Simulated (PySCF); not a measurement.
C$_{6}$H$_{3}$FN$_{2}$S (SMILES Fc1ccc2snnc2c1)

The calculation's input:

```
{"job": {"kind": "nmr", "xc": "PBE0", "basis": "pcSseg-1"}, "charge": 0, "multiplicity": 1}
F     -2.672161    -1.282402     0.036087
C     -1.486686    -0.645598     0.023117
C     -1.500173     0.752802     0.076465
C     -0.318439     1.457439     0.065108
C      0.868764     0.739430    -0.002043
S      2.517479     1.249294    -0.039339
N      3.033603    -0.342701    -0.116559
N      2.124587    -1.189469    -0.116864
C      0.869805    -0.680713    -0.054977
C     -0.333269    -1.388172    -0.041549
H     -2.450302     1.260412     0.126362
H     -0.310618     2.534495     0.106628
H     -0.346977    -2.464330    -0.080163
```

Run with:

```sh
OMP_NUM_THREADS=1 python probes_run.py task.json out
```

Geometry: GFN2-xTB.

Method: PBE0/pcSseg-1, SCF density, gas phase, non-relativistic (PySCF 2.14.0).

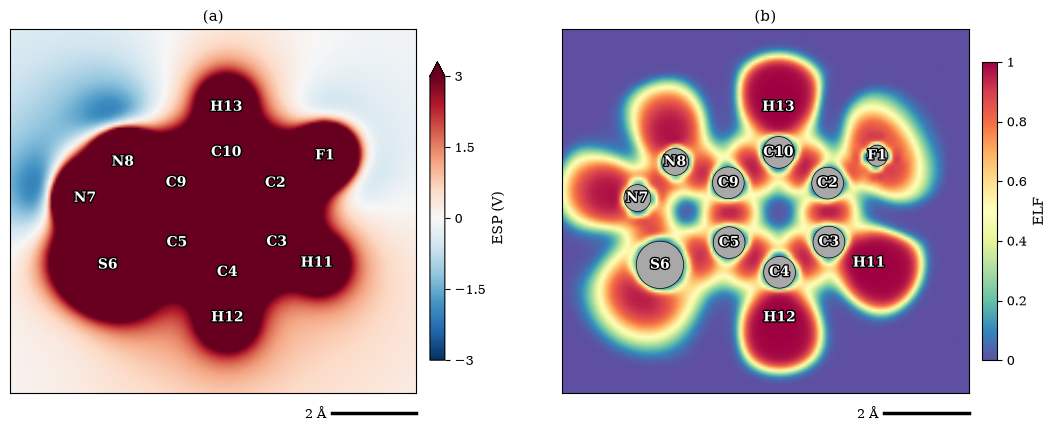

Figure 1. (a) electrostatic potential; (b) electron localisation function on the molecular plane. Grey discs cover the atomic cores in the ELF map.

> What do the fields say about this system?

The section cuts through F, C, S, N and H sites. N–N (1.24 Å): the ELF peaks at about 0.90 between the atoms (a covalent bond). C–F (1.35 Å): the ELF peaks at about 0.85 between the atoms: a polar covalent bond. C–N (1.36 Å): the ELF peaks at about 0.90 between the atoms; localised, covalent bonding. C–C (1.37 Å): the ELF peaks at about 0.95 between the atoms: localised, covalent bonding. S–N (1.68 Å): the ELF peaks at about 0.85 between the atoms; a covalent bond. The ELF also peaks beside S6, N7, F1 and N8, away from the bonds: lone-pair regions. In this plane, outside the dense part of the molecule, the potential is most negative (−2.0 V) near N7.

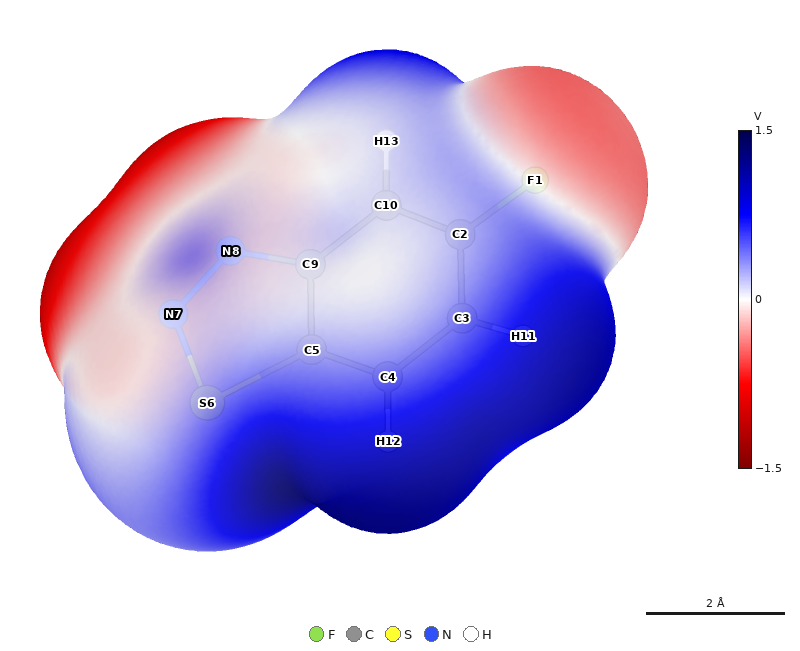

Figure 2. The electrostatic potential painted on the density surface at 0.001 e/bohr³, seen at a tilt; red is negative and blue positive.

> Which sites attract a positive test charge, and which a negative one?

A positive charge is drawn to the negative regions and a negative charge to the positive ones. The most negative region (about −1.3 V, or −30 kcal/mol for a unit charge) lies over N7 and N8, the most positive (about +1.3 V, or +30 kcal/mol for a unit charge) over S6 and H12.

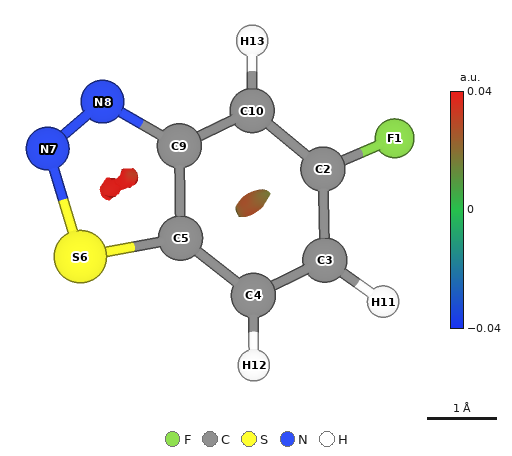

Figure 3. Non-covalent interaction (NCI) plot: the surface where the reduced density gradient is 0.5, for densities under 0.05 a.u., coloured by sign(λ₂)ρ; seen at a tilt.

> Identify the weak interactions.

Inside the ring or cage of C2, C3, C4, C5, C9 and C10: steric crowding (red); inside the ring or cage of C5, S6, N7, N8 and C9: steric crowding (red).

Time and hardware: the PBE0/pcSseg-1 NMR shielding run behind this (13 atoms in its input) needed 1.7 min on one thread (processor not recorded).
